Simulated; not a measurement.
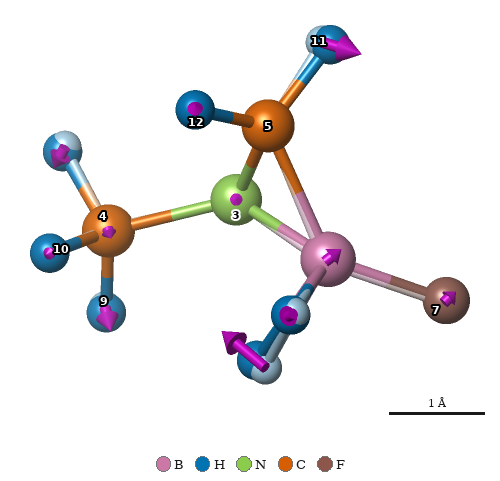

A constrained relaxation of C2H7BFN. The starting structure is drawn faded, the final one solid; purple arrows show the displacements, 5 times their true length. The two geometries are superimposed by the best rigid fit.

A ball-and-stick model, seen at a tilt.

The reaction that was planned forms H2–H6, B1–C5 and breaks B1–H2, C5–H6 (atoms numbered from 1 in input order).

The calculation used RKS PBE0-D4/def2-SVP. Settings: held fixed: the distance between atoms 2 (H) and 6 (H), the distance between atoms 1 (B) and 5 (C), the distance between atoms 1 (B) and 2 (H), the distance between atoms 5 (C) and 6 (H), counting from 1; force threshold 0.04 eV/Å; at most 150 steps.

### Atoms of which element are displaced furthest, and by how much?

Hydrogen: up to 0.14 Å, against 0.05 Å for boron.

### What did the optimiser do to the structure, and how much energy did it gain?

The largest move after the best rigid fit is that of an H atom, 0.14 Å. Largest moves by element: H 0.14 Å, B 0.05 Å, F 0.04 Å, C 0.02 Å, N 0.02 Å. Among the contacts that change: C–H 1.082 → 1.099 Å, C–N 1.438 → 1.425 Å, C–H 1.103 → 1.111 Å, B–F 1.366 → 1.358 Å. Bond angles that change, for instance: H–B–N 107.4° → 99.2°, B–C–H 121.6° → 115.9°, H–B–C 120.4° → 115.0°. After 3 accepted moves (4 points after the start) the energy has fallen by 7.82 kJ/mol. Largest force component left free by the constraints: 0.74 eV/Å at the start, 0.021 eV/Å at the end. The line search rejected the trial step at point 3 of the run, counted from 0.

Cost: the PBE0-D4/def2-SVP run behind this (12 atoms in its input) took 9.5 s of wall time on 4 threads of Arm Neoverse V1. Command: `dft run in.yaml --threads 4 --pin off --events-out ev --progress --plain --max-ram 9574MiB`. The host was shared, and the program was a development build.
